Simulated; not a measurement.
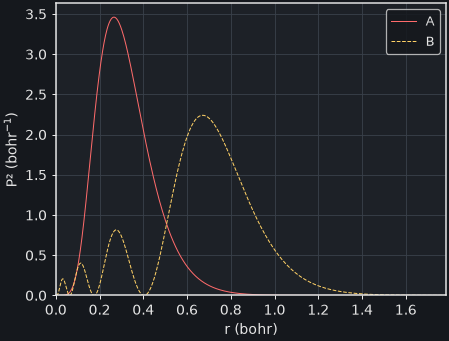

System: Am²⁵⁺ (Z = 95, 70 electrons), configuration [Xe] 4f14 5d2 (high spin). Level of theory: non-relativistic Kohn-Sham, TPSS, spin-polarised, spherical densities, point nucleus. Computed with the in-house radial solver.

```
Z 95
configuration [Xe] 4f14 5d2 6s0 6p0
relativity non-relativistic
functional tpss,tpss
spin polarised
nucleus point
```

The plot shows the radial probability densities P² of 4f up and 5p up.

**Which curve belongs to which orbital?**

A is 4f up; B is 5p up. 4f up: outer maximum at 0.266 bohr, ⟨r⟩ = 0.323 bohr, 0 nodes, eigenvalue −1089 eV; 5p up: outer maximum at 0.672 bohr, ⟨r⟩ = 0.686 bohr, 3 nodes, eigenvalue −765.1 eV.

The run behind this took 0.24 s (wall time) on one thread (processor not recorded).
